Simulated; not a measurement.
# Molecular dynamics, with input and output: CH6OSi (part 1 of 2)

- system: CH6OSi
- method: RKS B3LYP-D4/6-31G*

One setting was made poor on purpose. It belongs to a series of runs on one base structure; here: dynamics from the start. Figures and captions count atoms from 1; the log counts them from 0 in places.

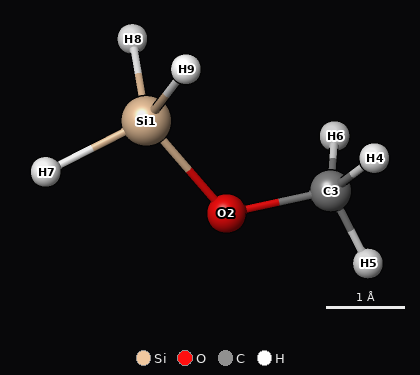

Figure 1. The structure as given in the input (ball-and-stick view, seen at a tilt; atoms are numbered from 1 in the order of the input). Bond lengths as drawn: C–H 1.09 to 1.10 Å, C–O 1.42 Å, H–Si 1.48 to 1.49 Å and O–Si 1.66 Å.

## The input
```yaml
crystal:
  periodic: [false, false, false]
  atoms:
    - { symbol: Si, position_ang: [-0.011904, -0.006796, 0.031515] }
    - { symbol: O, position_ang: [0.077135, -0.29233, 1.664916] }
    - { symbol: C, position_ang: [-1.093755, -0.376317, 2.463556] }
    - { symbol: H, position_ang: [-1.750549, -1.195152, 2.135985] }
    - { symbol: H, position_ang: [-0.786794, -0.570693, 3.495663] }
    - { symbol: H, position_ang: [-1.666842, 0.561863, 2.441566] }
    - { symbol: H, position_ang: [1.382063, 0.014196, -0.469409] }
    - { symbol: H, position_ang: [-0.678304, 1.296776, -0.259435] }
    - { symbol: H, position_ang: [-0.78455, -1.075548, -0.667358] }
basis:
  gaussian: { orbitals: "6-31G*" }
hamiltonian:
  xc: b3lyp
  dispersion: d4
md:
  timestep: 0.5
  n_steps: 166
  ensemble: nvt_langevin
  temperature: 500.0
  initial_velocities: maxwell_boltzmann
  seed: 182468
  friction: 1.0
```

Hardware: 1 thread of Arm Neoverse V1, 24 GiB of memory available, shared host.

Command:
```bash
dft run input.yaml --threads 1 --pin off --max-ram 2048MiB --backend cpu --events-out ev --progress --plain --runs-dir out
```

## What the program printed
```
Engine: dft, aarch64-unknown-linux-gnu
Functional definition: B3LYP
  parameter a0 = 0.2
  parameter ax = 0.72
  parameter ac = 0.81
  exchange = (1 - a0 - ax)*slater_x + ax*b88_x + a0*exact_x
  correlation = (1 - ac)*vwn_rpa_c + ac*lyp_c
681 factors; integrals over basis functions are off by at most 7.1e-4 eV
mean field evaluation 1: about -11056.0376 eV, gradient 4.5e1 eV
mean field evaluation 2: about -11048.8163 eV, gradient 7.7e1 eV
mean field evaluation 4: about -11059.9664 eV, gradient 3.2e0 eV
mean field evaluation 8: about -11059.9993 eV, gradient 7.3e-2 eV
mean field -11059.99930467 eV, -406.4474777100 hartree, gradient 5.6e-5 eV, S^2 0.000000; 0 other end points of the search recorded, 0 dependent functions left out
the calculation of the forces begins
reference -11059.99951634 eV, -406.4474854887 hartree; 17, 17 occupied and 44, 44 virtual orbitals, 681 factors
md step     0: t =     0.00 fs  T =   444.4 K  F+E_penalty+E_count = -11060.20885734 eV  E_kin = 0.517040 eV  (23 SCF iters)
these checks for a lower state are left out or cut short: starts, cluster_reference, orbital_swaps, neighbouring_geometries, increment
681 factors; integrals over basis functions are off by at most 7.4e-4 eV
mean field evaluation 16: about -11059.9775 eV, gradient 7.6e-1 eV
mean field -11059.99084153 eV, -406.4471666952 hartree, gradient 6.6e-5 eV, S^2 0.000000; 0 other end points of the search recorded, 0 dependent functions left out
the calculation of the forces begins
reference -11059.99105377 eV, -406.4471744948 hartree; 17, 17 occupied and 44, 44 virtual orbitals, 681 factors
md step     1: t =     0.50 fs  T =   625.6 K  F+E_penalty+E_count = -11060.20036396 eV  E_kin = 0.727797 eV  (25 SCF iters, 3 dispersion substeps)
[... from here on the SCF iterations and repeated set-up lines of each step are left out, up to the last step ...]
md step     2: t =     1.00 fs  T =   422.2 K  F+E_penalty+E_count = -11060.18550424 eV  E_kin = 0.491116 eV  (22 SCF iters, 3 dispersion substeps)
md step     3: t =     1.50 fs  T =   365.8 K  F+E_penalty+E_count = -11060.17384342 eV  E_kin = 0.425603 eV  (23 SCF iters, 3 dispersion substeps)
md step     4: t =     2.00 fs  T =   276.0 K  F+E_penalty+E_count = -11060.15822105 eV  E_kin = 0.321062 eV  (22 SCF iters, 3 dispersion substeps)
md step     5: t =     2.50 fs  T =   393.0 K  F+E_penalty+E_count = -11060.13748585 eV  E_kin = 0.457246 eV  (23 SCF iters, 3 dispersion substeps)
md step     6: t =     3.00 fs  T =   607.0 K  F+E_penalty+E_count = -11060.11522687 eV  E_kin = 0.706111 eV  (24 SCF iters, 3 dispersion substeps)
md step     7: t =     3.50 fs  T =   302.7 K  F+E_penalty+E_count = -11060.09887860 eV  E_kin = 0.352185 eV  (24 SCF iters, 3 dispersion substeps)
md step     8: t =     4.00 fs  T =   335.7 K  F+E_penalty+E_count = -11060.07954030 eV  E_kin = 0.390508 eV  (25 SCF iters, 3 dispersion substeps)
md step     9: t =     4.50 fs  T =   358.5 K  F+E_penalty+E_count = -11060.04492340 eV  E_kin = 0.417073 eV  (24 SCF iters, 3 dispersion substeps)
md step    10: t =     5.00 fs  T =   295.3 K  F+E_penalty+E_count = -11060.01355056 eV  E_kin = 0.343535 eV  (24 SCF iters, 3 dispersion substeps)
md step    11: t =     5.50 fs  T =   328.9 K  F+E_penalty+E_count = -11059.99331186 eV  E_kin = 0.382604 eV  (24 SCF iters, 3 dispersion substeps)
md step    12: t =     6.00 fs  T =   439.7 K  F+E_penalty+E_count = -11059.97596586 eV  E_kin = 0.511494 eV  (24 SCF iters, 3 dispersion substeps)
md step    13: t =     6.50 fs  T =   357.3 K  F+E_penalty+E_count = -11059.95687492 eV  E_kin = 0.415650 eV  (24 SCF iters, 3 dispersion substeps)
md step    14: t =     7.00 fs  T =   619.4 K  F+E_penalty+E_count = -11059.92907529 eV  E_kin = 0.720597 eV  (24 SCF iters, 3 dispersion substeps)
md step    15: t =     7.50 fs  T =   548.6 K  F+E_penalty+E_count = -11059.88858367 eV  E_kin = 0.638172 eV  (25 SCF iters, 3 dispersion substeps)
md step    16: t =     8.00 fs  T =   423.8 K  F+E_penalty+E_count = -11059.86930458 eV  E_kin = 0.493050 eV  (24 SCF iters, 3 dispersion substeps)
md step    17: t =     8.50 fs  T =   377.9 K  F+E_penalty+E_count = -11059.84227387 eV  E_kin = 0.439631 eV  (24 SCF iters, 3 dispersion substeps)
md step    18: t =     9.00 fs  T =   333.8 K  F+E_penalty+E_count = -11059.80470920 eV  E_kin = 0.388380 eV  (25 SCF iters, 3 dispersion substeps)
md step    19: t =     9.50 fs  T =   366.5 K  F+E_penalty+E_count = -11059.80325155 eV  E_kin = 0.426348 eV  (24 SCF iters, 3 dispersion substeps)
md step    20: t =    10.00 fs  T =   370.1 K  F+E_penalty+E_count = -11059.82037138 eV  E_kin = 0.430593 eV  (22 SCF iters, 3 dispersion substeps)
md step    21: t =    10.50 fs  T =   564.8 K  F+E_penalty+E_count = -11059.81120752 eV  E_kin = 0.657082 eV  (25 SCF iters, 3 dispersion substeps)
md step    22: t =    11.00 fs  T =   651.9 K  F+E_penalty+E_count = -11059.79681279 eV  E_kin = 0.758337 eV  (23 SCF iters, 3 dispersion substeps)
md step    23: t =    11.50 fs  T =   940.1 K  F+E_penalty+E_count = -11059.79837390 eV  E_kin = 1.093623 eV  (24 SCF iters, 3 dispersion substeps)
md step    24: t =    12.00 fs  T =   751.9 K  F+E_penalty+E_count = -11059.78562525 eV  E_kin = 0.874729 eV  (24 SCF iters, 3 dispersion substeps)
md step    25: t =    12.50 fs  T =   695.1 K  F+E_penalty+E_count = -11059.74957616 eV  E_kin = 0.808691 eV  (24 SCF iters, 3 dispersion substeps)
md step    26: t =    13.00 fs  T =   357.4 K  F+E_penalty+E_count = -11059.72983811 eV  E_kin = 0.415742 eV  (24 SCF iters, 3 dispersion substeps)
md step    27: t =    13.50 fs  T =   660.0 K  F+E_penalty+E_count = -11059.73172090 eV  E_kin = 0.767828 eV  (24 SCF iters, 3 dispersion substeps)
md step    28: t =    14.00 fs  T =   782.0 K  F+E_penalty+E_count = -11059.78255315 eV  E_kin = 0.909786 eV  (25 SCF iters, 3 dispersion substeps)
md step    29: t =    14.50 fs  T =   536.1 K  F+E_penalty+E_count = -11059.87006362 eV  E_kin = 0.623710 eV  (24 SCF iters, 3 dispersion substeps)
md step    30: t =    15.00 fs  T =   378.6 K  F+E_penalty+E_count = -11059.92355258 eV  E_kin = 0.440467 eV  (24 SCF iters, 3 dispersion substeps)
md step    31: t =    15.50 fs  T =   475.8 K  F+E_penalty+E_count = -11059.95587855 eV  E_kin = 0.553473 eV  (24 SCF iters, 3 dispersion substeps)
md step    32: t =    16.00 fs  T =   722.5 K  F+E_penalty+E_count = -11060.00059845 eV  E_kin = 0.840472 eV  (24 SCF iters, 3 dispersion substeps)
md step    33: t =    16.50 fs  T =   548.2 K  F+E_penalty+E_count = -11060.01936860 eV  E_kin = 0.637793 eV  (24 SCF iters, 3 dispersion substeps)
md step    34: t =    17.00 fs  T =   416.1 K  F+E_penalty+E_count = -11059.98281998 eV  E_kin = 0.484111 eV  (24 SCF iters, 3 dispersion substeps)
md step    35: t =    17.50 fs  T =   559.4 K  F+E_penalty+E_count = -11059.95457805 eV  E_kin = 0.650764 eV  (25 SCF iters, 3 dispersion substeps)
md step    36: t =    18.00 fs  T =   404.2 K  F+E_penalty+E_count = -11059.92355690 eV  E_kin = 0.470172 eV  (25 SCF iters, 3 dispersion substeps)
md step    37: t =    18.50 fs  T =   424.6 K  F+E_penalty+E_count = -11059.88963079 eV  E_kin = 0.493977 eV  (25 SCF iters, 3 dispersion substeps)
md step    38: t =    19.00 fs  T =   198.4 K  F+E_penalty+E_count = -11059.90141861 eV  E_kin = 0.230809 eV  (23 SCF iters, 3 dispersion substeps)
md step    39: t =    19.50 fs  T =   326.0 K  F+E_penalty+E_count = -11059.91574646 eV  E_kin = 0.379197 eV  (24 SCF iters, 3 dispersion substeps)
md step    40: t =    20.00 fs  T =   709.3 K  F+E_penalty+E_count = -11059.91380425 eV  E_kin = 0.825212 eV  (24 SCF iters, 3 dispersion substeps)
md step    41: t =    20.50 fs  T =   505.7 K  F+E_penalty+E_count = -11059.89203685 eV  E_kin = 0.588303 eV  (24 SCF iters, 3 dispersion substeps)
md step    42: t =    21.00 fs  T =   535.0 K  F+E_penalty+E_count = -11059.85718526 eV  E_kin = 0.622331 eV  (24 SCF iters, 3 dispersion substeps)
md step    43: t =    21.50 fs  T =   331.3 K  F+E_penalty+E_count = -11059.83897311 eV  E_kin = 0.385468 eV  (26 SCF iters, 3 dispersion substeps)
md step    44: t =    22.00 fs  T =   337.0 K  F+E_penalty+E_count = -11059.84618508 eV  E_kin = 0.392051 eV  (25 SCF iters, 3 dispersion substeps)
md step    45: t =    22.50 fs  T =   419.9 K  F+E_penalty+E_count = -11059.85767841 eV  E_kin = 0.488487 eV  (25 SCF iters, 3 dispersion substeps)
md step    46: t =    23.00 fs  T =   290.7 K  F+E_penalty+E_count = -11059.85943636 eV  E_kin = 0.338197 eV  (23 SCF iters, 3 dispersion substeps)
md step    47: t =    23.50 fs  T =   466.3 K  F+E_penalty+E_count = -11059.87251273 eV  E_kin = 0.542436 eV  (24 SCF iters, 3 dispersion substeps)
md step    48: t =    24.00 fs  T =   772.3 K  F+E_penalty+E_count = -11059.87647283 eV  E_kin = 0.898415 eV  (24 SCF iters, 3 dispersion substeps)
md step    49: t =    24.50 fs  T =   689.4 K  F+E_penalty+E_count = -11059.83267739 eV  E_kin = 0.802057 eV  (24 SCF iters, 3 dispersion substeps)
md step    50: t =    25.00 fs  T =   788.9 K  F+E_penalty+E_count = -11059.77099667 eV  E_kin = 0.917782 eV  (24 SCF iters, 3 dispersion substeps)
md step    51: t =    25.50 fs  T =   750.9 K  F+E_penalty+E_count = -11059.72912603 eV  E_kin = 0.873556 eV  (25 SCF iters, 3 dispersion substeps)
md step    52: t =    26.00 fs  T =   524.2 K  F+E_penalty+E_count = -11059.71810146 eV  E_kin = 0.609864 eV  (24 SCF iters, 3 dispersion substeps)
md step    53: t =    26.50 fs  T =   580.9 K  F+E_penalty+E_count = -11059.71800706 eV  E_kin = 0.675841 eV  (24 SCF iters, 3 dispersion substeps)
md step    54: t =    27.00 fs  T =   620.2 K  F+E_penalty+E_count = -11059.72507896 eV  E_kin = 0.721503 eV  (24 SCF iters, 3 dispersion substeps)
md step    55: t =    27.50 fs  T =   741.5 K  F+E_penalty+E_count = -11059.75510540 eV  E_kin = 0.862657 eV  (24 SCF iters, 3 dispersion substeps)
md step    56: t =    28.00 fs  T =   464.9 K  F+E_penalty+E_count = -11059.78534275 eV  E_kin = 0.540800 eV  (24 SCF iters, 3 dispersion substeps)
md step    57: t =    28.50 fs  T =   741.7 K  F+E_penalty+E_count = -11059.79957223 eV  E_kin = 0.862878 eV  (24 SCF iters, 3 dispersion substeps)
md step    58: t =    29.00 fs  T =   573.4 K  F+E_penalty+E_count = -11059.81061464 eV  E_kin = 0.667052 eV  (24 SCF iters, 3 dispersion substeps)
md step    59: t =    29.50 fs  T =   655.9 K  F+E_penalty+E_count = -11059.81534917 eV  E_kin = 0.763003 eV  (24 SCF iters, 3 dispersion substeps)
md step    60: t =    30.00 fs  T =   664.0 K  F+E_penalty+E_count = -11059.81949343 eV  E_kin = 0.772475 eV  (24 SCF iters, 3 dispersion substeps)
md step    61: t =    30.50 fs  T =   425.6 K  F+E_penalty+E_count = -11059.81283830 eV  E_kin = 0.495084 eV  (24 SCF iters, 3 dispersion substeps)
md step    62: t =    31.00 fs  T =   452.7 K  F+E_penalty+E_count = -11059.80020541 eV  E_kin = 0.526655 eV  (25 SCF iters, 3 dispersion substeps)
md step    63: t =    31.50 fs  T =   341.5 K  F+E_penalty+E_count = -11059.78191431 eV  E_kin = 0.397326 eV  (23 SCF iters, 3 dispersion substeps)
md step    64: t =    32.00 fs  T =   442.8 K  F+E_penalty+E_count = -11059.75016693 eV  E_kin = 0.515179 eV  (24 SCF iters, 3 dispersion substeps)
md step    65: t =    32.50 fs  T =   386.2 K  F+E_penalty+E_count = -11059.72744579 eV  E_kin = 0.449305 eV  (25 SCF iters, 3 dispersion substeps)
md step    66: t =    33.00 fs  T =   310.9 K  F+E_penalty+E_count = -11059.74462739 eV  E_kin = 0.361675 eV  (26 SCF iters, 3 dispersion substeps)
md step    67: t =    33.50 fs  T =   526.9 K  F+E_penalty+E_count = -11059.79017048 eV  E_kin = 0.612918 eV  (24 SCF iters, 3 dispersion substeps)
md step    68: t =    34.00 fs  T =   695.0 K  F+E_penalty+E_count = -11059.82980718 eV  E_kin = 0.808480 eV  (24 SCF iters, 3 dispersion substeps)
md step    69: t =    34.50 fs  T =   510.4 K  F+E_penalty+E_count = -11059.83374818 eV  E_kin = 0.593789 eV  (24 SCF iters, 3 dispersion substeps)
md step    70: t =    35.00 fs  T =   651.9 K  F+E_penalty+E_count = -11059.80918996 eV  E_kin = 0.758341 eV  (25 SCF iters, 3 dispersion substeps)
md step    71: t =    35.50 fs  T =   505.4 K  F+E_penalty+E_count = -11059.76151936 eV  E_kin = 0.587954 eV  (24 SCF iters, 3 dispersion substeps)
md step    72: t =    36.00 fs  T =   484.7 K  F+E_penalty+E_count = -11059.71555012 eV  E_kin = 0.563907 eV  (25 SCF iters, 3 dispersion substeps)
md step    73: t =    36.50 fs  T =   416.7 K  F+E_penalty+E_count = -11059.69215651 eV  E_kin = 0.484766 eV  (25 SCF iters, 3 dispersion substeps)
md step    74: t =    37.00 fs  T =   447.2 K  F+E_penalty+E_count = -11059.66974177 eV  E_kin = 0.520192 eV  (23 SCF iters, 3 dispersion substeps)
md step    75: t =    37.50 fs  T =   519.0 K  F+E_penalty+E_count = -11059.65249770 eV  E_kin = 0.603820 eV  (24 SCF iters, 3 dispersion substeps)
md step    76: t =    38.00 fs  T =   533.6 K  F+E_penalty+E_count = -11059.68360302 eV  E_kin = 0.620724 eV  (25 SCF iters, 3 dispersion substeps)
md step    77: t =    38.50 fs  T =   683.2 K  F+E_penalty+E_count = -11059.75541226 eV  E_kin = 0.794773 eV  (25 SCF iters, 3 dispersion substeps)
md step    78: t =    39.00 fs  T =   627.1 K  F+E_penalty+E_count = -11059.81788134 eV  E_kin = 0.729476 eV  (24 SCF iters, 3 dispersion substeps)
md step    79: t =    39.50 fs  T =   494.7 K  F+E_penalty+E_count = -11059.85424837 eV  E_kin = 0.575494 eV  (25 SCF iters, 3 dispersion substeps)
md step    80: t =    40.00 fs  T =   583.7 K  F+E_penalty+E_count = -11059.87271147 eV  E_kin = 0.679072 eV  (24 SCF iters, 3 dispersion substeps)
md step    81: t =    40.50 fs  T =   586.9 K  F+E_penalty+E_count = -11059.84471811 eV  E_kin = 0.682804 eV  (24 SCF iters, 3 dispersion substeps)
md step    82: t =    41.00 fs  T =   576.4 K  F+E_penalty+E_count = -11059.78753091 eV  E_kin = 0.670492 eV  (24 SCF iters, 3 dispersion substeps)
md step    83: t =    41.50 fs  T =   773.6 K  F+E_penalty+E_count = -11059.76204874 eV  E_kin = 0.899984 eV  (23 SCF iters, 3 dispersion substeps)
md step    84: t =    42.00 fs  T =   377.7 K  F+E_penalty+E_count = -11059.76037558 eV  E_kin = 0.439448 eV  (25 SCF iters, 3 dispersion substeps)
md step    85: t =    42.50 fs  T =   595.0 K  F+E_penalty+E_count = -11059.76270750 eV  E_kin = 0.692141 eV  (24 SCF iters, 3 dispersion substeps)
md step    86: t =    43.00 fs  T =   660.5 K  F+E_penalty+E_count = -11059.76565006 eV  E_kin = 0.768353 eV  (25 SCF iters, 3 dispersion substeps)
md step    87: t =    43.50 fs  T =   476.4 K  F+E_penalty+E_count = -11059.74515709 eV  E_kin = 0.554170 eV  (24 SCF iters, 3 dispersion substeps)
md step    88: t =    44.00 fs  T =   399.0 K  F+E_penalty+E_count = -11059.71822386 eV  E_kin = 0.464118 eV  (24 SCF iters, 3 dispersion substeps)
md step    89: t =    44.50 fs  T =   494.0 K  F+E_penalty+E_count = -11059.69743210 eV  E_kin = 0.574717 eV  (24 SCF iters, 3 dispersion substeps)
md step    90: t =    45.00 fs  T =   366.0 K  F+E_penalty+E_count = -11059.69840252 eV  E_kin = 0.425813 eV  (23 SCF iters, 3 dispersion substeps)
md step    91: t =    45.50 fs  T =   888.8 K  F+E_penalty+E_count = -11059.71477797 eV  E_kin = 1.033941 eV  (24 SCF iters, 3 dispersion substeps)
md step    92: t =    46.00 fs  T =   727.9 K  F+E_penalty+E_count = -11059.70770094 eV  E_kin = 0.846766 eV  (24 SCF iters, 3 dispersion substeps)
md step    93: t =    46.50 fs  T =   472.5 K  F+E_penalty+E_count = -11059.69472224 eV  E_kin = 0.549705 eV  (24 SCF iters, 3 dispersion substeps)
md step    94: t =    47.00 fs  T =   472.2 K  F+E_penalty+E_count = -11059.69290601 eV  E_kin = 0.549336 eV  (24 SCF iters, 3 dispersion substeps)
md step    95: t =    47.50 fs  T =   590.6 K  F+E_penalty+E_count = -11059.70436089 eV  E_kin = 0.687120 eV  (24 SCF iters, 3 dispersion substeps)
md step    96: t =    48.00 fs  T =   629.5 K  F+E_penalty+E_count = -11059.70955520 eV  E_kin = 0.732333 eV  (24 SCF iters, 3 dispersion substeps)
md step    97: t =    48.50 fs  T =   434.9 K  F+E_penalty+E_count = -11059.67811406 eV  E_kin = 0.505977 eV  (24 SCF iters, 3 dispersion substeps)
md step    98: t =    49.00 fs  T =   417.8 K  F+E_penalty+E_count = -11059.65228833 eV  E_kin = 0.486013 eV  (24 SCF iters, 3 dispersion substeps)
md step    99: t =    49.50 fs  T =   334.0 K  F+E_penalty+E_count = -11059.65276487 eV  E_kin = 0.388589 eV  (22 SCF iters, 3 dispersion substeps)
md step   100: t =    50.00 fs  T =   445.4 K  F+E_penalty+E_count = -11059.65828160 eV  E_kin = 0.518203 eV  (25 SCF iters, 3 dispersion substeps)
md step   101: t =    50.50 fs  T =   583.8 K  F+E_penalty+E_count = -11059.66605170 eV  E_kin = 0.679104 eV  (25 SCF iters, 3 dispersion substeps)
md step   102: t =    51.00 fs  T =   503.0 K  F+E_penalty+E_count = -11059.68467176 eV  E_kin = 0.585129 eV  (25 SCF iters, 3 dispersion substeps)
md step   103: t =    51.50 fs  T =   433.3 K  F+E_penalty+E_count = -11059.71386162 eV  E_kin = 0.504024 eV  (24 SCF iters, 3 dispersion substeps)
md step   104: t =    52.00 fs  T =   444.8 K  F+E_penalty+E_count = -11059.72667428 eV  E_kin = 0.517416 eV  (26 SCF iters, 3 dispersion substeps)
md step   105: t =    52.50 fs  T =   416.3 K  F+E_penalty+E_count = -11059.72840401 eV  E_kin = 0.484302 eV  (25 SCF iters, 3 dispersion substeps)
md step   106: t =    53.00 fs  T =   526.6 K  F+E_penalty+E_count = -11059.73174405 eV  E_kin = 0.612574 eV  (26 SCF iters, 3 dispersion substeps)
md step   107: t =    53.50 fs  T =   613.0 K  F+E_penalty+E_count = -11059.73133258 eV  E_kin = 0.713116 eV  (24 SCF iters, 3 dispersion substeps)
md step   108: t =    54.00 fs  T =   710.0 K  F+E_penalty+E_count = -11059.74158270 eV  E_kin = 0.825991 eV  (24 SCF iters, 3 dispersion substeps)
md step   109: t =    54.50 fs  T =   596.5 K  F+E_penalty+E_count = -11059.76619571 eV  E_kin = 0.693905 eV  (24 SCF iters, 3 dispersion substeps)
md step   110: t =    55.00 fs  T =   579.5 K  F+E_penalty+E_count = -11059.80263562 eV  E_kin = 0.674148 eV  (24 SCF iters, 3 dispersion substeps)
md step   111: t =    55.50 fs  T =   702.5 K  F+E_penalty+E_count = -11059.83447901 eV  E_kin = 0.817239 eV  (24 SCF iters, 3 dispersion substeps)
md step   112: t =    56.00 fs  T =   408.0 K  F+E_penalty+E_count = -11059.84323682 eV  E_kin = 0.474683 eV  (24 SCF iters, 3 dispersion substeps)
md step   113: t =    56.50 fs  T =   379.0 K  F+E_penalty+E_count = -11059.83265614 eV  E_kin = 0.440873 eV  (24 SCF iters, 3 dispersion substeps)
md step   114: t =    57.00 fs  T =   377.6 K  F+E_penalty+E_count = -11059.81196765 eV  E_kin = 0.439290 eV  (24 SCF iters, 3 dispersion substeps)
md step   115: t =    57.50 fs  T =   252.4 K  F+E_penalty+E_count = -11059.79662338 eV  E_kin = 0.293674 eV  (24 SCF iters, 3 dispersion substeps)
md step   116: t =    58.00 fs  T =   431.7 K  F+E_penalty+E_count = -11059.80829553 eV  E_kin = 0.502164 eV  (24 SCF iters, 3 dispersion substeps)
md step   117: t =    58.50 fs  T =   445.4 K  F+E_penalty+E_count = -11059.83249379 eV  E_kin = 0.518120 eV  (24 SCF iters, 3 dispersion substeps)
md step   118: t =    59.00 fs  T =   579.3 K  F+E_penalty+E_count = -11059.83917507 eV  E_kin = 0.673914 eV  (24 SCF iters, 3 dispersion substeps)
md step   119: t =    59.50 fs  T =   495.9 K  F+E_penalty+E_count = -11059.83447697 eV  E_kin = 0.576932 eV  (25 SCF iters, 3 dispersion substeps)
md step   120: t =    60.00 fs  T =   484.2 K  F+E_penalty+E_count = -11059.83990260 eV  E_kin = 0.563337 eV  (24 SCF iters, 3 dispersion substeps)
md step   121: t =    60.50 fs  T =   426.3 K  F+E_penalty+E_count = -11059.85534834 eV  E_kin = 0.495956 eV  (25 SCF iters, 3 dispersion substeps)
md step   122: t =    61.00 fs  T =   514.6 K  F+E_penalty+E_count = -11059.84110963 eV  E_kin = 0.598624 eV  (23 SCF iters, 3 dispersion substeps)
md step   123: t =    61.50 fs  T =   430.3 K  F+E_penalty+E_count = -11059.81131187 eV  E_kin = 0.500560 eV  (24 SCF iters, 3 dispersion substeps)
```

The B3LYP-D4/6-31G* dynamics run behind this (9 atoms in its input) took 5.7 min of wall time on one thread of Arm Neoverse V1. The machine was shared, and the program was a development build.
